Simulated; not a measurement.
# CH3BOS: inputs that go wrong

3 inputs were typed for CH3BOS. Each is run as it stands; the log then has to tell whether the result can be used.

The runs use an electronic-structure code, Gaussian basis; the settings change from run to run.

### 1 The molecule

The geometry comes from an earlier relaxation with PBE0-D4 in a triple-zeta def2 set; it is a stationary point, not always the lowest conformer.

7 atoms, charge 0, spin multiplicity 1.

Atoms are counted from 1 here; the program's logs count them from 0.

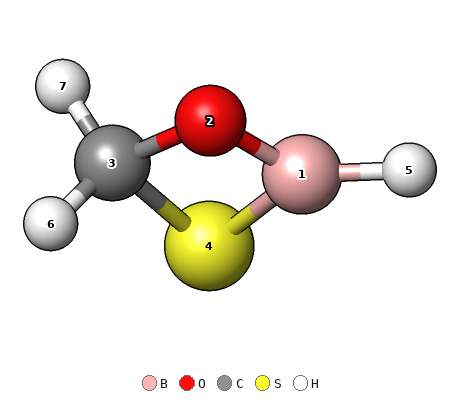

The structure; boron pink, oxygen red, carbon grey, sulfur yellow, hydrogen white; atoms are numbered from 1 in the order of the file.

### 2 Input 1

Contents of in.yaml:

```yaml
crystal:
  periodic: [false, false, false]
  atoms:
    - {symbol: B, position_ang: [-0.978183, 0.435431, -0.473644]}
    - {symbol: O, position_ang: [-0.307774, 0.575827, 0.712112]}
    - {symbol: C, position_ang: [0.743818, -0.321033, 0.381047]}
    - {symbol: S, position_ang: [0.123394, -0.745466, -1.294030]}
    - {symbol: H, position_ang: [-1.988830, 0.977642, -0.782599]}
    - {symbol: H, position_ang: [1.707403, 0.187915, 0.357434]}
    - {symbol: H, position_ang: [0.761470, -1.178316, 1.053979]}
basis:
  gaussian: {orbitals: aug-pcseg-2}
total_charge: -1
magnetization: {spin_polarized: true, initial_magnetization: 1}
hamiltonian: {xc: {name: PBE0}, dispersion: d2}
accuracy: high
scf: {lower_state_search: full}
```

On the command line:

```console
> dft run in.yaml --threads 2 --pin off --events-out ev --progress --plain --max-ram 4352MiB
```

What it wrote:

```text
Error: YAML parse error: error: line 15 column 45: hamiltonian.dispersion: `d2` is not `none`, `rvv10`, `d3bj`, `d3bjatm`, `d4` or a map `{method: …, s8: …, a1: …, a2_bohr: …}` (numbers without units, a2 in bohr) or `{method: …, functional: …}`
  --> <input>:15:45
   |
13 | total_charge: -1
14 | magnetization: {spin_polarized: true, initial_magnetization: 1}
15 | hamiltonian: {xc: {name: PBE0}, dispersion: d2}
   |                                             ^ hamiltonian.dispersion: `d2` is not `none`, `rvv10`, `d3bj`, `d3bjatm`, `d4` or a map `{method: …, s8: …, a1: …, a2_bohr: …}` (numbers without units, a2 in bohr) or `{method: …, functional: …}`
16 | accuracy: high
17 | scf: {lower_state_search: full}
   |
```

Run time: 0.05 s. Hardware: 2 threads of Arm Neoverse V1, shared host.

**Diagnosis.** The program refused the input. d2 isn't among the dispersion terms that the program offers. It also asks for charge -1 and multiplicity 2, another species or state than the molecule above. To mend it, name d3bj, d3bjatm, d4 or rvv10, or leave the key out, and set charge and spin to those of the species named.

### 3 Input 2

Contents of in.yaml:

```yaml
crystal:
  periodic: [false, false, false]
  atoms:
    - {symbol: B, position_ang: [-0.978183, 0.435431, -0.473644]}
    - {symbol: O, position_ang: [-0.307774, 0.575827, 0.712112]}
    - {symbol: C, position_ang: [0.743818, -0.321033, 0.381047]}
    - {symbol: S, position_ang: [0.123394, -0.745466, -1.294030]}
    - {symbol: H, position_ang: [-1.988830, 0.977642, -0.782599]}
    - {symbol: H, position_ang: [1.707403, 0.187915, 0.357434]}
    - {symbol: H, position_ang: [0.761470, -1.178316, 1.053979]}
basis:
  gaussian: {orbitals: def2-SVP}
total_charge: -1
magnetization: {spin_polarized: true, initial_magnetization: 2}
hamiltonian: {xc: {name: PBE-QIDH}}
output: {forces: true}
```

The command is unchanged.

What it wrote:

```text
Error: a molecule whose nuclei and cores have a total charge of 38 cannot have a net charge of -1 together with 2 unpaired electrons
```

Wall time 0.05 s (2 threads of Arm Neoverse V1, shared host).

Diagnosis: The program refused the input. The number of unpaired electrons doesn't fit the electron count. Cure: make charge and initial_magnetization agree: an even electron count takes an even number of unpaired electrons.

### 4 Input 3

Contents of in.yaml:

```yaml
crystal:
  periodic: [true, true, true]
  atoms:
    - {symbol: B, position_ang: [-0.978183, 0.435431, -0.473644]}
    - {symbol: O, position_ang: [-0.307774, 0.575827, 0.712112]}
    - {symbol: C, position_ang: [0.743818, -0.321033, 0.381047]}
    - {symbol: S, position_ang: [0.123394, -0.745466, -1.294030]}
    - {symbol: H, position_ang: [-1.988830, 0.977642, -0.782599]}
    - {symbol: H, position_ang: [1.707403, 0.187915, 0.357434]}
    - {symbol: H, position_ang: [0.761470, -1.178316, 1.053979]}
basis:
  gaussian: {orbitals: aug-pcseg-2, nuclear_model: gaussian}
hamiltonian: {xc: {name: wPBEh}}
accuracy: high
```

Same command.

What it wrote:

```text
Error: YAML parse error: error: line 2 column 3: crystal: missing field `lattice` (a structure is typed as `lattice` and `atoms`, a molecule's as `atoms` in Å alone, or read from a run's directory, `checkpoint`)
 --> <input>:2:3
  |
1 | crystal:
2 |   periodic: [true, true, true]
  |   ^ crystal: missing field `lattice` (a structure is typed as `lattice` and `atoms`, a molecule's as `atoms` in Å alone, or read from a run's directory, `checkpoint`)
3 |   atoms:
4 |     - {symbol: B, position_ang: [-0.978183, 0.435431, -0.473644]}
  |
```

It took 0.05 s on 2 threads of Arm Neoverse V1, shared host.

**Diagnosis.** Refused before any calculation. The molecule is marked periodic without a cell. Cure: set periodic to false, or give a lattice.

### 5 Summary

```tsv
input	level	ended	cause	time
1	PBE0/aug-pcseg-2	refused	d2 isn't among the dispersion terms that the program offers	0.05 s
2	PBE-QIDH/def2-SVP	refused	the number of unpaired electrons doesn't fit the electron count	0.05 s
3	wPBEh/aug-pcseg-2	refused	the molecule is marked periodic without a cell	0.05 s
```

**Reading.** 3 refused. A refusal costs next to no computing time.
